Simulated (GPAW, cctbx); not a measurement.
# Structure factors of MnS by PBE, LDA, revPBE and r²SCAN

MnS in the cubic space group Fm3̄m, a = 5.041 Å. The same cell was run with PBE, LDA, revPBE and r²SCAN in GPAW, and the bars show how far three structure factors of the conventional cell lie from those by PBE. The geometry is the one relaxed with PBE. The run is spin-polarised and started ferromagnetic. Core electrons are frozen as in free atoms, for r²SCAN as in those by PBE.

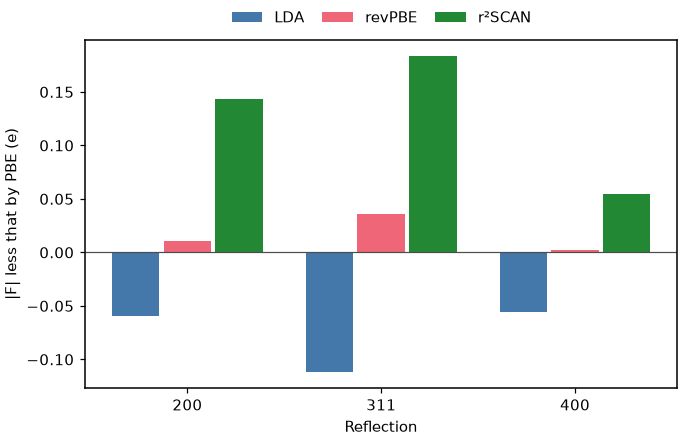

| functional | F(200) (e) | F(311) (e) | F(400) (e) |
| --- | --- | --- | --- |
| PBE | 121.292 | 25.514 | 84.243 |
| LDA | 121.233 | 25.402 | 84.187 |
| revPBE | 121.303 | 25.550 | 84.245 |
| r²SCAN | 121.435 | 25.698 | 84.298 |

The largest difference is 0.184 e, by r²SCAN on 311. For comparison, bonding itself changes |F| of 311 by 0.490 e with PBE, so the functional matters on that scale.

Values given without a source come from calculations.

What the underlying runs cost (MnS), on shared hosts:

| program | run | level | atoms | k-mesh | cutoff | hardware | runs | wall time |
| --- | --- | --- | --- | --- | --- | --- | --- | --- |
| GPAW | SCF and density | PBE, spin-polarised | 2 | 6×6×6 | 450 eV | 4 MPI ranks of Arm Neoverse V2 | 1 | 6 s |
| GPAW | SCF and density | LDA, spin-polarised | 2 | 6×6×6 | 450 eV | 4 MPI ranks of Arm Neoverse V2 | 1 | 5.7 s |
| cctbx | structure factors | – | – | – | – | 1 thread of Arm Neoverse V2 | 3 | 0.24 to 0.26 s each |
| GPAW | SCF and density | revPBE, spin-polarised | 2 | 6×6×6 | 450 eV | 4 MPI ranks of Arm Neoverse V2 | 1 | 6.2 s |
| GPAW | SCF and density | r2SCAN, spin-polarised | 2 | 6×6×6 | 450 eV | 4 MPI ranks of Arm Neoverse V2 | 1 | 14 s |

Each time is that of one step. Some steps read the files of earlier runs, which need not all be listed here.
